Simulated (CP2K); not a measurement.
**PM6 run of C2H8BNTe (SMILES C[Te]B(C)N)**

What is the energy difference between two shapes of C2H8BNTe at PM6? 

The calculation is run with CP2K 2026.2.

1 further run of the same task is left out (set aside as unsound or not needed).

### 1 The molecule

C2H8BNTe has 13 atoms, charge 0, and is taken as a singlet. As SMILES, `C[Te]B(C)N`. Geometry: a rough force-field guess. This is one conformer, not always the lowest.

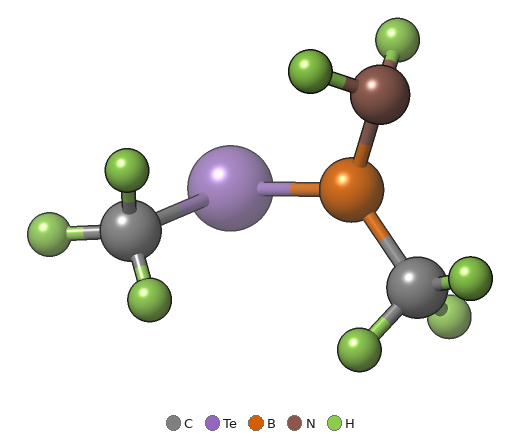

Viewed from a chosen angle; carbon grey, tellurium purple, boron orange, nitrogen brown, hydrogen green.

### 2 The energy at PM6

File molecule.xyz:

```xyz
13

C     -2.025200     0.849100     0.191700
Te    -1.241300    -0.179600    -1.477800
B      0.672500    -0.311500    -0.438200
C      1.067400    -1.528400     0.536700
N      1.749300     0.772600    -0.621900
H     -3.133800     1.154500    -0.038400
H     -1.477800     1.834900     0.345300
H     -1.981400     0.283600     1.086700
H      2.007700    -1.423700     1.030500
H      0.940900    -2.482700    -0.014800
H      0.223600    -1.557300     1.369700
H      1.972700     0.846900    -1.609600
H      1.245900     1.706800    -0.345000
```

File qs.inp:

```
&global
  project qs
  run_type ENERGY
  print_level MEDIUM
&end

&force_eval
  method QUICKSTEP
  &dft
    &qs
      method PM6
      eps_default 1.0E-10
      &se
        &coulomb
          cutoff [angstrom] 50
          rc_range [angstrom] 0
        &end
        &exchange
          cutoff [angstrom] 50
          rc_range [angstrom] 0
        &end
      &end
    &end
    &poisson
      periodic NONE
      poisson_solver ANALYTIC
    &end
    &scf
      scf_guess ATOMIC
      eps_scf 1.0E-07
      max_scf 40
      &ot
        minimizer CG
        preconditioner FULL_ALL
      &end
      &outer_scf
        eps_scf 1.0E-07
        max_scf 10
      &end
    &end
    &print
      &moments
        periodic F
        reference COM
        max_moment 1
      &end
      &mo_cubes
        nlumo 3
        nhomo -1
        write_cube F
      &end
      &hirshfeld OFF
      &end
    &end
  &end
  &subsys
    &cell
      abc 21.1 20.3 19
      periodic NONE
    &end
    &topology
      coord_file_name molecule.xyz
      coord_file_format XYZ
      &center_coordinates
      &end
    &end
  &end
&end
```

Command:

```bash
$ OMP_NUM_THREADS=1 cp2k.psmp -i qs.inp -o qs.out
```

Standard output:

```text
CP2K| version string:                                       CP2K version 2026.2
 CP2K| Input file name                                                    qs.inp

 GLOBAL| Basis set file name                                           BASIS_SET
 GLOBAL| Potential file name                                           POTENTIAL
 GLOBAL| Coordinate file name                                       molecule.xyz
 GLOBAL| Method name                                                        CP2K
 GLOBAL| Project name                                                         qs
 GLOBAL| Run type                                                         ENERGY
 GLOBAL| FFT library                                                       FFTW3
 GLOBAL| Diagonalization library                                       ScaLAPACK
 GLOBAL| Global print level                                               MEDIUM
 GLOBAL| Total number of message passing processes                             1
 GLOBAL| Number of threads for this process                                    1
 GLOBAL| CPU model name            Intel(R) Xeon(R) Platinum 8375C CPU @ 2.90GHz

 CELL| Volume [angstrom^3]:                                          8138.270000
 CELL| Vector a [angstrom]:      21.100     0.000     0.000   |a| =    21.100000
 CELL| Vector b [angstrom]:       0.000    20.300     0.000   |b| =    20.300000
 CELL| Vector c [angstrom]:       0.000     0.000    19.000   |c| =    19.000000
 CELL| Angle (b,c), alpha [degree]:                                    90.000000
 CELL| Angle (a,c), beta  [degree]:                                    90.000000
 CELL| Angle (a,b), gamma [degree]:                                    90.000000
 CELL| Numerically orthorhombic:                                             YES
 CELL| Periodicity                                                          NONE

 GENERATE|  Preliminary Number of Bonds generated:                             0
 GENERATE|  Achieved consistency in connectivity generation.

                                   2008 - 2015

 SEMIEMPIRICAL|                             Coulomb Integral cutoff/taper values
 SEMIEMPIRICAL| Cutoff [a.u.]                                             94.486
 SEMIEMPIRICAL| Taper  [a.u.]                                             94.486
 SEMIEMPIRICAL| Range  [a.u.]                                              0.000

 SEMIEMPIRICAL|                            Exchange Integral cutoff/taper values
 SEMIEMPIRICAL| Cutoff [a.u.]                                             94.486
 SEMIEMPIRICAL| Taper  [a.u.]                                             94.486
 SEMIEMPIRICAL| Range  [a.u.]                                              0.000

 ATOMIC KIND INFORMATION

  1. Atomic kind: C                                     Number of atoms:       2

     Orbital Basis Set                                             Carbon_STO-6G

       Number of orbital shell sets:                                           2
       Number of orbital shells:                                               2
       Number of primitive Cartesian functions:                               12
       Number of Cartesian basis functions:                                    4
       Number of spherical basis functions:                                    4
       Norm type:                                                              2

     AE Potential information for                                         Carbon
       Gaussian exponent of the core charge distribution:               3.373250
       Electronic configuration (s p d ...):                       2   2   0   0

  2. Atomic kind: Te                                    Number of atoms:       1

     Orbital Basis Set                                          Tellurium_STO-6G

       Number of orbital shell sets:                                           2
       Number of orbital shells:                                               2
       Number of primitive Cartesian functions:                               12
       Number of Cartesian basis functions:                                    4
       Number of spherical basis functions:                                    4
       Norm type:                                                              2

     AE Potential information for                                      Tellurium
       Gaussian exponent of the core charge distribution:               1.081315
       Electronic configuration (s p d ...):                       2   4   0   0

  3. Atomic kind: B                                     Number of atoms:       1

     Orbital Basis Set                                              Boron_STO-6G

       Number of orbital shell sets:                                           2
       Number of orbital shells:                                               2
       Number of primitive Cartesian functions:                               12
       Number of Cartesian basis functions:                                    4
       Number of spherical basis functions:                                    4
       Norm type:                                                              2

     AE Potential information for                                          Boron
       Gaussian exponent of the core charge distribution:               2.974420
       Electronic configuration (s p d ...):                       2   1   0   0

  4. Atomic kind: N                                     Number of atoms:       1

     Orbital Basis Set                                           Nitrogen_STO-6G

       Number of orbital shell sets:                                           2
       Number of orbital shells:                                               2
       Number of primitive Cartesian functions:                               12
       Number of Cartesian basis functions:                                    4
       Number of spherical basis functions:                                    4
       Norm type:                                                              2

     AE Potential information for                                       Nitrogen
       Gaussian exponent of the core charge distribution:               3.555556
       Electronic configuration (s p d ...):                       2   3   0   0

  5. Atomic kind: H                                     Number of atoms:       8

     Orbital Basis Set                                           Hydrogen_STO-6G

       Number of orbital shell sets:                                           1
       Number of orbital shells:                                               1
       Number of primitive Cartesian functions:                                6
       Number of Cartesian basis functions:                                    1
       Number of spherical basis functions:                                    1
       Norm type:                                                              2

     AE Potential information for                                       Hydrogen
       Gaussian exponent of the core charge distribution:              12.500000
       Electronic configuration (s p d ...):                       1   0   0   0

 MOLECULE KIND INFORMATION

 All atoms are their own molecule, skipping detailed information

 TOTAL NUMBERS AND MAXIMUM NUMBERS

  Total number of            - Atomic kinds:                                   5
                             - Atoms:                                         13
                             - Shell sets:                                    18
                             - Shells:                                        18
                             - Primitive Cartesian functions:                108
                             - Cartesian basis functions:                     28
                             - Spherical basis functions:                     28

  Maximum angular momentum of the orbital basis functions:                     1

 MODULE QUICKSTEP: ATOMIC COORDINATES IN ANGSTROM

   Atom Kind Element         X             Y             Z       Z(eff)     Mass
      1    1 C     6      9.087850     11.323000      9.811650   4.0000  12.0107
      2    2 Te   52      9.871750     10.294300      8.142150   6.0000 127.6000
      3    3 B     5     11.785550     10.162400      9.181750   3.0000  10.8110
[... 9 lines of this table left out ...]
     13    5 H     1     12.358950     12.180700      9.274950   1.0000   1.0079

 SCF PARAMETERS         Density guess:                                    ATOMIC
                        --------------------------------------------------------
                        max_scf:                                              40
                        max_scf_history:                                       0
                        max_diis:                                              4
                        --------------------------------------------------------
                        eps_scf:                                        1.00E-07
                        eps_scf_history:                                0.00E+00
                        eps_diis:                                       0.00E+00
                        eps_eigval:                                     1.00E-05
                        --------------------------------------------------------
                        level_shift [a.u.]:                             0.000000
                        --------------------------------------------------------
                        Outer loop SCF in use
                        No variables optimised in outer loop
                        eps_scf                                         1.00E-07
                        max_scf                                               10
                        No outer loop optimization
                        step_size                                       5.00E-01

 PW_GRID| Information for grid number                                          1
 PW_GRID| Cutoff [a.u.]                                                      1.0
 PW_GRID| spherical cutoff:                                                   NO
 PW_GRID|   Bounds   1             -9       8                Points:          18
 PW_GRID|   Bounds   2             -9       8                Points:          18
 PW_GRID|   Bounds   3             -9       8                Points:          18
 PW_GRID| Volume element (a.u.^3)   9.417         Volume (a.u.^3)     54919.7689
 PW_GRID| Grid span                                                    FULLSPACE

 POISSON| Solver                                                        ANALYTIC
 POISSON| Periodicity                                                       NONE

 Extrapolation method: initial_guess

 Number of electrons:                                                         30
 Number of occupied orbitals:                                                 15
 Number of molecular orbitals:                                                15

 Number of orbital functions:                                                 28
 Number of independent orbital functions:                                     28

 SCF WAVEFUNCTION OPTIMIZATION

  ----------------------------------- OT ---------------------------------------
  Minimizer      : CG                  : conjugate gradient
  Preconditioner : FULL_ALL            : diagonalization, state selective
  Precond_solver : DEFAULT
  Line search    : 2PNT                : 2 energies, one gradient
  stepsize       :    0.15000000                  energy_gap     :    0.08000000
  eps_taylor     :   0.10000E-15                  max_taylor     :             4
  ----------------------------------- OT ---------------------------------------

  Step     Update method      Time    Convergence         Total energy    Change
  ------------------------------------------------------------------------------
     1 OT CG       0.15E+00    0.0     0.29218034       -26.1795153272 -2.62E+01
     - OT LS       0.21E+00    0.0                      -29.6812905371
     2 OT CG       0.21E+00    0.0     0.36173206       -29.1951304946 -3.02E+00
[... 75 lines of this table left out ...]
    40 OT CG       0.20E+00    0.0     0.00037634       -32.8760312639 -6.73E-06

  Leaving inner SCF loop after reaching    40 steps.

  Core-core repulsion energy [eV]:                           1961.05189178336695
  Core Hamiltonian energy [eV]:                             -1381.07212456574393
  Two-electron integral energy [eV]:                        -2949.16414724100832
  Electronic energy [eV]:                                   -2855.65419818624787

  Total energy [eV]:                                         -894.60230640288091

  Atomic reference energy [eV]:                               891.21548452089974
  Heat of formation [kcal/mol]:                               -78.10197419555358

  outer SCF iter =    1 RMS gradient =   0.38E-03 energy =        -32.8760312639

  ----------------------------------- OT ---------------------------------------
  Minimizer      : CG                  : conjugate gradient
  Preconditioner : FULL_ALL            : diagonalization, state selective
  Precond_solver : DEFAULT
  Line search    : 2PNT                : 2 energies, one gradient
  stepsize       :    0.15000000                  energy_gap     :    0.08000000
  eps_taylor     :   0.10000E-15                  max_taylor     :             4
  ----------------------------------- OT ---------------------------------------

  Step     Update method      Time    Convergence         Total energy    Change
  ------------------------------------------------------------------------------
     1 OT CG       0.15E+00    0.0     0.00046679       -32.8760377553 -6.49E-06
     - OT LS       0.37E+00    0.0                      -32.8760486916
     2 OT CG       0.37E+00    0.0     0.00008507       -32.8760546353 -1.69E-05
[... 11 lines of this table left out ...]
     8 OT CG       0.36E+00    0.0     0.00000003       -32.8760552898 -1.89E-12

  *** SCF run converged in     8 steps ***

  Core-core repulsion energy [eV]:                           1961.05189178336695
  Core Hamiltonian energy [eV]:                             -1381.08956905705372
  Two-electron integral energy [eV]:                        -2949.13056581215551
  Electronic energy [eV]:                                   -2855.65485196313148

  Total energy [eV]:                                         -894.60296017976464

  Atomic reference energy [eV]:                               891.21548452089974
  Heat of formation [kcal/mol]:                               -78.11705064984544

  outer SCF iter =    2 RMS gradient =   0.30E-07 energy =        -32.8760552898
  outer SCF loop converged in   2 iterations or   94 steps

 POPULATION ANALYSIS

  # Atom   Element   Kind        Atomic population                    Net charge
       1      C         1                 4.684643                     -0.684643
       4      C         1                 4.588634                     -0.588634
       2      Te        2                 6.123659                     -0.123659
[... 9 lines of this table left out ...]
      13      H         5                 0.766164                      0.233836
 # Total charge                          30.000000                     -0.000000

 SE_DIPOLE| Dipole type                                             non-periodic
 SE_DIPOLE| Moment [a.u.]           0.15152742      -0.37217665      -0.39958115
 SE_DIPOLE| Moment [Debye]          0.38514425      -0.94597861      -1.01563388
 SE_DIPOLE| Derivative [a.u.]       0.00000000       0.00000000       0.00000000

 *** WARNING in qs_scf_post_se.F:140 :: Printing of MO cube files not ***
 *** implemented for Semi-Empirical method.                           ***

 ENERGY| Total FORCE_EVAL ( QS ) energy [hartree]            -32.876055289787089

 MEMORY| Estimated peak process memory [MiB]                                 188

 -------------------------------------------------------------------------------
 ----                             MULTIGRID INFO                            ----
 -------------------------------------------------------------------------------
 total grid count     :          2970              cutoff [a.u.]            1.00

 -------------------------------------------------------------------------------
 -                                                                             -
 -                                T I M I N G                                  -
 -                                                                             -
 -------------------------------------------------------------------------------
 SUBROUTINE                       CALLS  ASD         SELF TIME        TOTAL TIME
                                MAXIMUM       AVERAGE  MAXIMUM  AVERAGE  MAXIMUM
 CP2K                                 1  1.0    0.005    0.005    0.679    0.679
 qs_energies                          1  2.0    0.000    0.000    0.665    0.665
 scf_env_do_scf                       1  3.0    0.000    0.000    0.661    0.661
 scf_env_do_scf_inner_loop           94  4.0    0.007    0.007    0.645    0.645
 qs_scf_new_mos                      94  5.0    0.001    0.001    0.564    0.564
 qs_scf_loop_do_ot                   94  6.0    0.001    0.001    0.563    0.563
 ot_scf_mini                         94  7.0    0.001    0.001    0.524    0.524
 dbcsr_multiply_generic            1314 10.0    0.028    0.028    0.453    0.453
 ot_mini                             94  8.0    0.001    0.001    0.253    0.253
 make_m2s                          2628 11.0    0.015    0.015    0.214    0.214
 qs_ot_get_p                         96  8.0    0.000    0.000    0.208    0.208
 qs_ot_get_derivative                48  9.0    0.000    0.000    0.206    0.206
 qs_ot_get_derivative_diag           39 10.0    0.001    0.001    0.134    0.134
 make_images                       2628 12.0    0.029    0.029    0.133    0.133
 qs_ot_p2m_diag                      79  9.0    0.003    0.003    0.107    0.107
 -------------------------------------------------------------------------------

 -------------------------------------------------------------------------------
```

It took 1.6 s on 1 thread of Intel Xeon Platinum 8375C at 2.90GHz (Ice Lake), shared host; peak memory 0.19 GiB.

(Continued in part 2 of 2.)
